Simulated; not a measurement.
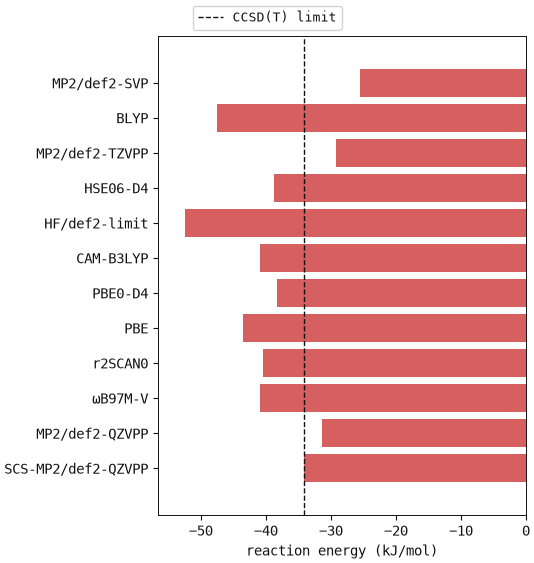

Electronic reaction energy of C₂H₇NOSi (CN(C)[Si]O) [singlet] + HCl (Cl) → SiHOCl (O[Si]Cl) [singlet] + C₂H₇N (CNC) (SMILES in brackets) at several levels (functionals in def2-TZVPP unless a basis is named), isolated molecules at PBE0-D4 triple-zeta geometries, minima by their frequencies, no zero-point or thermal terms. The line is frozen-core CCSD(T) at the basis limit (MP2 extrapolated from triple and quadruple zeta, plus CCSD(T) less MP2 in a smaller set). No dispersion term is added to BLYP, CAM-B3LYP, PBE and r2SCAN0. The distance of MP2/def2-SVP, MP2/def2-TZVPP, MP2/def2-QZVPP and SCS-MP2/def2-QZVPP to the limit includes basis error. The limit lies 4.1 kJ/mol from CCSD(T)/def2-TZVPP, so the line itself is uncertain by a part of that.

Which level comes closest to the line (CCSD(T) limit), and which misses most?

Closest SCS-MP2/def2-QZVPP (−34.1 kJ/mol), against −34.1 kJ/mol; farthest HF/def2-limit (−52.4 kJ/mol).

What do zero-point energy and temperature add?

Zero-point change 12.3 kJ/mol; at 298.15 K and 1 bar the CCSD(T) limit plus thermal terms gives an enthalpy of reaction of −25.0 and a free energy of −30.9 kJ/mol (harmonic PBE0-D4 modes, ideal gas).

Caveats: one conformer of each flexible molecule.
